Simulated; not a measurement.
# Bands of 1T-BiTeI, 1 layers along high-symmetry lines

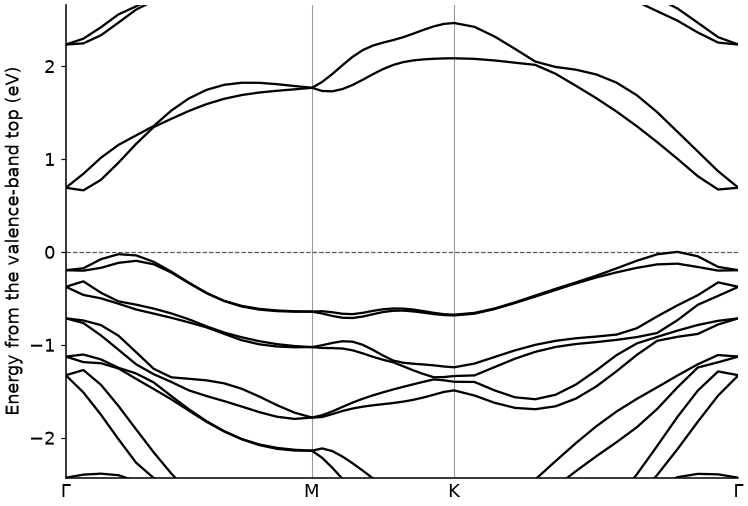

1T-BiTeI, 1 layers; a = 4.339 Å in the plane. The plot shows bands taken from a PBE calculation with spin–orbit coupling by the program (a plane-wave cutoff of 420 eV and 12 × 12 × 1 k-points). Zero is the top of the valence band.

Along this path the valence-band top lies between Γ and K (about 21 % of the way from Γ) and the conduction-band bottom between Γ and M (about 7 % of the way from Γ). The gap between them is 0.66 eV and indirect; the smallest vertical gap is 0.83 eV, between Γ and K (about 7 % of the way from Γ). Another minimum, between Γ and K (about 7 % of the way from Γ), lies only 9 meV higher. PBE as a rule gives too small a gap, so the measured one is probably larger.

The run (SCF and bands, PBE, spin-orbit, BiTeI, 3 atoms, k-mesh 12×12×1, cutoff 420 eV) took 7.1 min on 2 threads of Arm Neoverse N1, shared host.
